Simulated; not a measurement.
# NiO2 (1T sheet): nanoribbons, part 2 of 3

This session works out how edge energy and gap follow a ribbon's edge and width, starting from NiO2 (1T sheet); the parent structure is relaxed first.

DFT PBEsol, scalar-relativistic, plane waves, PAW. The steps go on from the part before.

## Step 4: Full relaxation

input.yaml

```yaml
crystal:
  lattice:
    - [2.7833705843, 0.0, 0.0]
    - [-1.3916852922, 2.4104696342, 0.0]
    - [0.0, 0.0, 27.90492016]
  atoms:
    - { symbol: Ni, position: [0.3333333333, 0.6666666667, 0.3225237682] }
    - { symbol: O, position: [0.6666666667, 0.3333333333, 0.3559774168] }
    - { symbol: O, position: [0.0, 0.0, 0.2890701195] }
  periodic: [true, true, false]
basis:
  ecutwfc: 420
kpoints:
  mp_grid: { grid: [12, 12, 1] }
hamiltonian:
  xc: pbesol
scf:
  occupations: { method: gaussian, width: 0.02 }
output:
  forces: true
  stress: true
  eigenvalues: true
  write_density: true
  write_potential: true
  elf: true
  volumetric_format: npy
relax:
  adjacent_minimum: "off"
  f_tol: 0.005
  max_steps: 80
  cell: { stress_2d_tol: 0.02 }
```

Command:

```console
$ dft run input.yaml --threads 4 --pin off --max-ram 11264MiB --backend cpu --events-out ev --progress --plain --runs-dir out
```

What it wrote, cut to the lines that bear on the results:

```text
Warning: RAYON_NUM_THREADS=4 ignored (pool sized by the plan → 4); use --threads N
[...]
Pseudopotentials: kind: paw
Pseudopotential: Ni, paw, valence charge 18, recommended cutoff 420 eV (normal), Ni.paw
Pseudopotential: O, paw, valence charge 6, recommended cutoff 420 eV (normal), O.paw
Functional definition: PBEsol
[...]
Crystal: 3 atoms, lattice volume = 187.221 Å³
Basis set: ecut = 420 eV, 3705 PW (Γ), exchange–correlation on 40×40×384 points (8 copies of the dense FFT grid, shifted against one another)
[...]
WARN: The output density's exchange-correlation potential varies sharply where the density is thin. Do not read a vacuum level from v_tot or v_xc, or from such a field of the output density. On a cell that repeats whose density bears no net charge and no dipole along the vacuum's axis use [...]
--- Relaxed structure (1 steps of the walk, 1 accepted, 1 SCFs on fresh bases) ---
  F+E_penalty+E_count = -6923.83698775 eV   max|allowed force component| = 2.897e-3 eV/Å   (the final SCF, on the basis selected at the relaxed cell)
  cell:  # Å, volume = 187.2205 Å³
    - [2.7833705843287886, 2.8867544027759468e-11, 0.0]
    - [-1.3916852921893943, 2.4104696341606346, 0.0]
    - [0.0, 0.0, 27.90492016]
  atoms:
    - { symbol: Ni, position: [0.33333333333333337, 0.6666666666666667, 0.32252376816666667] }
    - { symbol: O, position: [0.6666666666666667, 0.3333333333333334, 0.3559774168166667] }
    - { symbol: O, position: [0.0, 0.0, 0.2890701195166667] }
```

Run time: 3 s. Hardware: 4 threads of Arm Neoverse V2, shared host; peak memory 0.49 GiB.

Step by step:

| step | energy from step 1 (eV/cell) | largest force component (eV/Å) | pressure (GPa) | volume (Å³) |
| --- | --- | --- | --- | --- |
| 1 | 0.0000 | 0.0029 | n/a | 187.22 |
| 2 | 0.0000 | 0.0029 | n/a | 187.22 |

Step 1 is the start. Step 2 repeats the geometry before it on a plane-wave basis chosen anew for that cell, so its energy need not be comparable with the rows above.

|  | before | after | change |
| --- | --- | --- | --- |
| a (Å) | 2.783 | 2.783 | 0.0 % |
| b (Å) | 2.783 | 2.783 | 0.0 % |
| shortest distance (Å) | 1.858 | 1.858 | 0.0 % |
| space group (0.01 Å) | P-3m1 | P-3m1 | same |

The run keeps the 12 symmetry operations of the start, so it could not have lowered the symmetry.

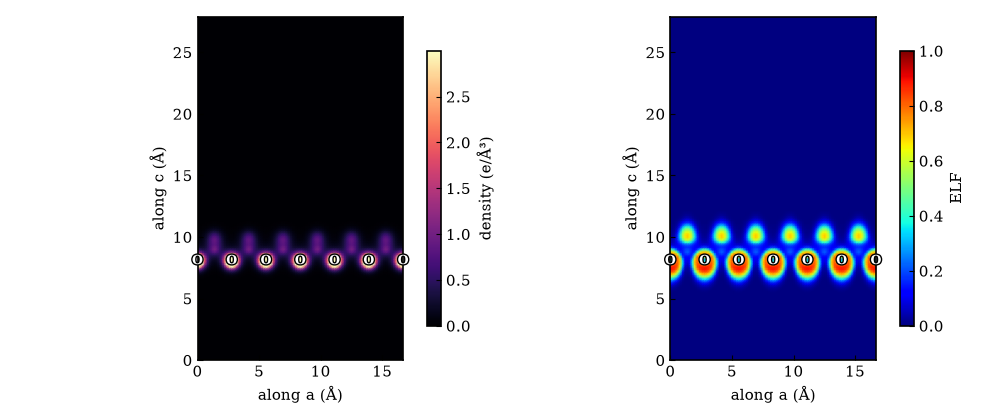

Density (left) and ELF (right) in a lattice plane of the grid's cell (edges 2.78 and 27.90 Å, at 0.000 of the third edge), which holds O. Only atoms in the plane are labelled; the density scale stops at 3.00 e/Å³. Both are smooth fields of the valence electrons: close to the nuclei they are not physical.

Outside the cores ELF peaks at 0.89 beside O, off the lines to its neighbours, 0.6 Å from O; 0.83 on the O–Ni line, 0.6 Å from O.

## Step 5: Variant: mp_grid.grid [4, 4, 1], mp_grid.shift [0.5, 0.5, 0.0], n_extra_bands 32

input.yaml

```yaml
crystal:
  lattice:
    - [2.7833705843, 0.0, 0.0]
    - [-1.3916852922, 2.4104696342, 0.0]
    - [0.0, 0.0, 27.90492016]
  atoms:
    - { symbol: Ni, position: [0.3333333333, 0.6666666667, 0.3225237682] }
    - { symbol: O, position: [0.6666666667, 0.3333333333, 0.3559774168] }
    - { symbol: O, position: [0.0, 0.0, 0.2890701195] }
  periodic: [true, true, false]
basis:
  ecutwfc: 420
kpoints:
  mp_grid: { grid: [4, 4, 1], shift: [0.5, 0.5, 0.0] }
hamiltonian:
  xc: pbesol
scf:
  occupations: { method: gaussian, width: 0.02 }
  n_extra_bands: 32
output:
  forces: true
  eigenvalues: true
  stress: true
```

Command:

```console
$ dft run input.yaml --threads 4 --pin off --max-ram 11264MiB --backend cpu --events-out ev --progress --plain --runs-dir out
```

What it wrote, cut to the lines that bear on the results:

```text
Warning: crystal.symmetry: narrowed to the stabiliser of the k-point mesh — unitary ops 12 → 4; excluded 8 operations that carry a point of the 4×4×1 mesh (shift [0.5, 0.5, 0]) off the mesh (the run samples exactly the mesh kpoints.mp_grid names, as under crystal.symmetry.detect: false, [...]
Warning: RAYON_NUM_THREADS=4 ignored (pool sized by the plan → 4); use --threads N
scf.n_extra_bands = 32 over 15 filled bands (N_el = 30.0): the run solves 47 bands
[...]
Pseudopotentials: kind: paw
Pseudopotential: Ni, paw, valence charge 18, recommended cutoff 420 eV (normal), Ni.paw
[...]
SCF converged after 8 iterations
Free energy (F): -6923.848397 eV
[...]
E sigma→0 (E₀):  -6923.848397 eV
Fermi energy:    -7.316764 eV
[...]
--- Forces (eV/Å), atoms counted from 1 ---
  atom   1  Ni     0.00000000     0.00000000     0.00000000
  atom   2  O     -0.00847780     0.00489466    -0.00537772
  atom   3  O      0.00847780    -0.00489466     0.00537772
[...]
--- 2D stress c σ (N/m, compression-positive) ---
       -0.157672       0.134306       0.000000
        0.134306      -0.002589       0.000000
        0.000000       0.000000       0.000000
  P = ½ c Tr σ = -0.0801 N/m
--- Band table (eV; the first three rows and the last of 6) ---
[...]
  ° read free of the cell's end (the report's vacuum.weakly_bound_levels)
```

Run time: 1 s. Hardware: 4 threads of Arm Neoverse V2, shared host; peak memory 0.46 GiB.

```
    run     ending  energy change  gap (eV)  force (eV/Å)  cycles  time
 step 4  converged              0      1.30          0.00       -   3 s
variant  converged  -3.8 meV/atom      1.47          0.01       8   1 s
```

Changing the k-point mesh and band count moves the energy by -3.8 meV/atom, and the gap on the mesh goes from 1.30 to 1.47 eV. Sampling errors of the energy have no fixed sign. The other settings changed steer the path, not the converged energy, so the shift is the mesh's. A gap read on a mesh depends on which points the mesh holds, and a coarse mesh shifts the density too. The variant is not converged in its settings.

## Step 6: The zigzag ribbon, N = 3, edge spins started opposed

The ribbon is cut from the relaxed sheet, periodic along c; N counts formula units a period. The edge energy is the mean of both edges over the sheet, -2307.9457 eV an atom.

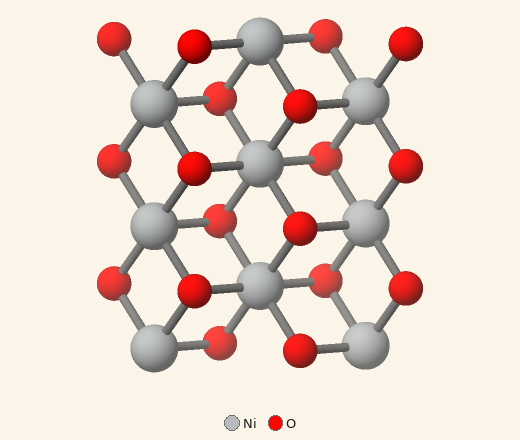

The cell before any run, seen nearly along the b axis (nickel light grey, oxygen red). 1×1×3 cells are drawn, without the box.

## Step 7: Relaxation

Pressure and volume refer to the whole cell with its vacuum; only the period along c may change.

input.yaml

```yaml
crystal:
  lattice:
    - [15.4, 0.0, 0.0]
    - [0.0, 11.2, 0.0]
    - [0.0, 0.0, 2.7833705843]
  atoms:
    - { symbol: Ni, position: [0.3434759978, 0.5, 0.0], spin: 1.0 }
    - { symbol: Ni, position: [0.5, 0.5, 0.5] }
    - { symbol: Ni, position: [0.6565240022, 0.5, 0.0], spin: -1.0 }
    - { symbol: O, position: [0.2913013304, 0.5833501245, 0.5], spin: 1.0 }
    - { symbol: O, position: [0.4478253326, 0.5833501245, 0.0] }
    - { symbol: O, position: [0.6043493348, 0.5833501245, 0.5] }
    - { symbol: O, position: [0.3956506652, 0.4166498755, 0.5] }
    - { symbol: O, position: [0.5521746674, 0.4166498755, 0.0] }
    - { symbol: O, position: [0.7086986696, 0.4166498755, 0.5], spin: -1.0 }
basis:
  ecutwfc: 420
kpoints:
  mp_grid: { grid: [1, 1, 19] }
hamiltonian:
  xc: pbesol
scf:
  occupations: { method: gaussian, width: 0.05 }
output:
  forces: true
  stress: true
  eigenvalues: true
  populations: true
  write_density: true
  write_potential: true
  elf: true
  volumetric_format: npy
magnetization:
  spin_polarized: true
relax:
  adjacent_minimum: "off"
  f_tol: 0.02
  max_steps: 45
  cell: { fix: [a, b, alpha, beta, gamma], stress_tol: 0.03 }
```

Command:

```console
$ dft run input.yaml --threads 4 --pin off --max-ram 11264MiB --backend cpu --events-out ev --progress --plain --runs-dir out
```

What it wrote, cut to the lines that bear on the results:

```text
Warning: RAYON_NUM_THREADS=4 ignored (pool sized by the plan → 4); use --threads N
[...]
Pseudopotentials: kind: paw
Pseudopotential: Ni, paw, valence charge 18, recommended cutoff 420 eV (normal), Ni.paw
Pseudopotential: O, paw, valence charge 6, recommended cutoff 420 eV (normal), O.paw
Functional definition: PBEsol
[...]
Crystal: 9 atoms, lattice volume = 480.076 Å³
[...]
Starting moments: Σ|m| = 4 μB on 4 of 9 sites; this step starts from the density that it was given
[...]
spin=Collinear: Resta preconditioning applied to the charge; magnetization (m = ρ↑ − ρ↓) channel mixes plain (no charge-response kernel on spin).
[...]
SCF iter   6: F=—  HF=-20768.906240 eV  |F-HF|=—  |Δ(HF+E_count)|=   1.07e-4  Δρ=2.34e-4 (↑2.34e-4 ↓2.34e-4)  dr2=4.50e-4  dr2_m=1.10e-4  M=0.000 μB ∫|m|=1.241 μB  β_m=0.48  ethr=1.69e-6  ⟨swp⟩=2.0  Hψ=2060  notcnv=0  defer=120
```

## Step 8: The log goes on: zigzag ribbon, 3 formula units a period, edge spins opposed

The log, continued, cut to the lines that bear on the results:

```text
SCF iter   7: F=—  HF=-20768.906200 eV  |F-HF|=—  |Δ(HF+E_count)|=   4.02e-5  Δρ=1.20e-4 (↑1.20e-4 ↓1.20e-4)  dr2=2.06e-5  dr2_m=5.34e-5  M=0.000 μB ∫|m|=1.232 μB  β_m=0.65  ethr=5.00e-7  ⟨swp⟩=2.0  Hψ=1676  notcnv=0  defer=120
[...]
spin=Collinear: Resta preconditioning applied to the charge; magnetization (m = ρ↑ − ρ↓) channel mixes plain (no charge-response kernel on spin).
[...]
SCF iter  11: F=—  HF=-20769.112162 eV  |F-HF|=—  |Δ(HF+E_count)|=  2.91e-11  Δρ=2.93e-8 (↑2.88e-8 ↓2.93e-8)  dr2=9.11e-12  dr2_m=5.01e-13  M=-0.000 μB ∫|m|=0.930 μB  β_m=0.49  ethr=1.00e-12  ⟨swp⟩=1.0  Hψ=1140  notcnv=0
```

(Continued in part 3 of 3.)
